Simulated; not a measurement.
# STM images of two layers of Zr₂CF₂ MXene

Constant-current images of two layers of Zr₂CF₂ MXene, simulated with PBE-D4, 24 × 24 k-points in the plane, at a sample bias of −1.5 V and +1.5 V. Heights count from the topmost atom.

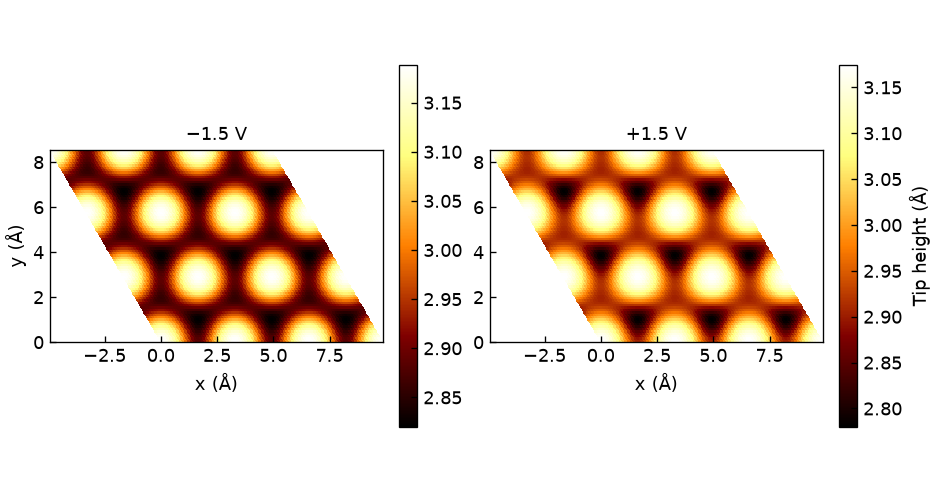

At −1.5 V, where electrons tunnel out of filled states of the sample, the tip stands highest over an F atom of the outermost layer, and its height varies by 0.37 Å. At +1.5 V, where electrons tunnel into empty states of the sample, the tip stands highest over an F atom of the outermost layer, and its height varies by 0.39 Å. Both polarities show the maximum at the same kind of site. The images rest on the density of states at the tip's centre (Tersoff–Hamann), without a real tip's shape or forces. Whether such a sheet can be made isn't tested here.

The run (SCF and DOS, PBE-D4, Zr2CF2, 10 atoms, k-mesh 24×24×1, cutoff 600 eV) took 4.5 min on 2 threads of Arm Neoverse N1, shared host.
